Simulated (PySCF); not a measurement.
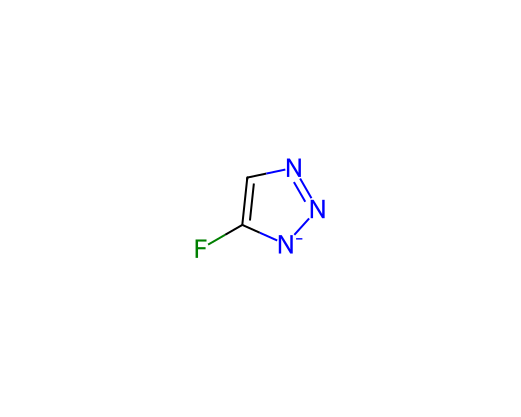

Structural formula above. Charge −1, singlet. Computed geometry: GFN2-xTB optimisation. No frequency run is at hand to confirm it as a minimum.

Describe the 3D structure.

Formula C₂HFN₃⁻. As SMILES it reads `Fc1cnn[n-]1`. Independent rings (smallest set): 1 of 5 members, 1 of them aromatic. Among its groups: C–F bond. This geometry has Cs symmetry. All atoms lie on one plane. Coordination: 2 C trigonal planar; 3 N bent.

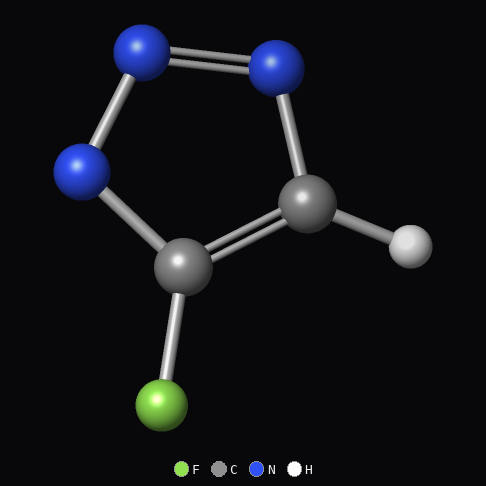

Timing: the TDDFT CAM-B3LYP/def2-SVPD run behind this (7 atoms in its input) took 11 s of wall time on one thread of Arm Neoverse V1, with a peak memory of 0.54 GiB. The host was shared with other jobs.
